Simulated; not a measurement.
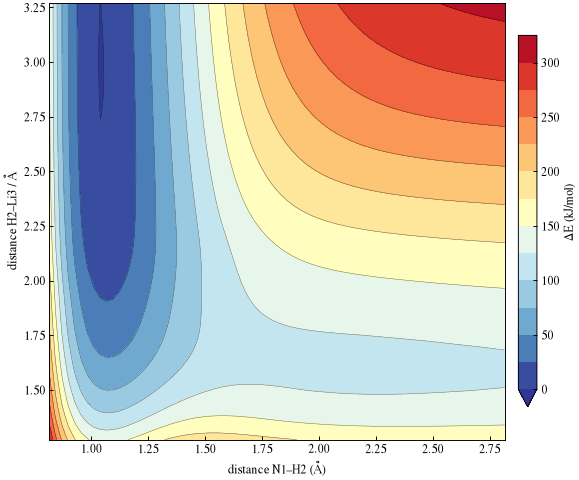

Energy landscape of the system N + HLi, spin multiplicity 4. Coordinates scanned: (1) distance N1–H2; (2) distance H2–Li3. Nothing is relaxed (the angle N1–H2–Li3 is fixed at 180 degrees). Grid: 16 × 16 points. Points are written as (first, second). Energies are in kJ/mol, from the lowest grid point. Theory: UKS B3LYP-D4/aug-cc-pVTZ.

In the figure: filled contours. Between grid points the surface is interpolated. 

**Describe this landscape.**

The lowest grid point is at (1.063 Å, 2.932 Å). Some other grid points that lie below all their computed neighbours, which need not make them true minima: (1.997 Å, 1.631 Å) (120 kJ/mol higher). The highest grid point, (2.816 Å, 3.272 Å), lies 306 kJ/mol above the lowest.

Grid values (kJ/mol):

```tsv
distance H2–Li3 ↓, distance N1–H2 →	0.875	1.063	1.295	1.559	1.846	2.152	2.476	2.816
3.272	72	1	64	166	243	281	298	306
2.932	73	0	60	154	223	256	270	277
2.608	76	1	56	140	197	222	232	237
2.302	83	5	53	124	167	183	190	193
2.015	100	17	56	113	140	148	152	156
1.751	123	38	69	110	123	125	127	129
1.519	155	71	97	124	124	122	123	124
1.331	200	120	147	165	157	151	150	152
```

The table holds every second grid line.

Each point was launched as `dft run input.yaml --threads 1 --pin off --max-ram 2560MiB --backend cpu --events-out ev --progress --plain --runs-dir out`. Time for the 256 points that were run: 12 min on 1 thread of Arm Neoverse V2 (shared host).
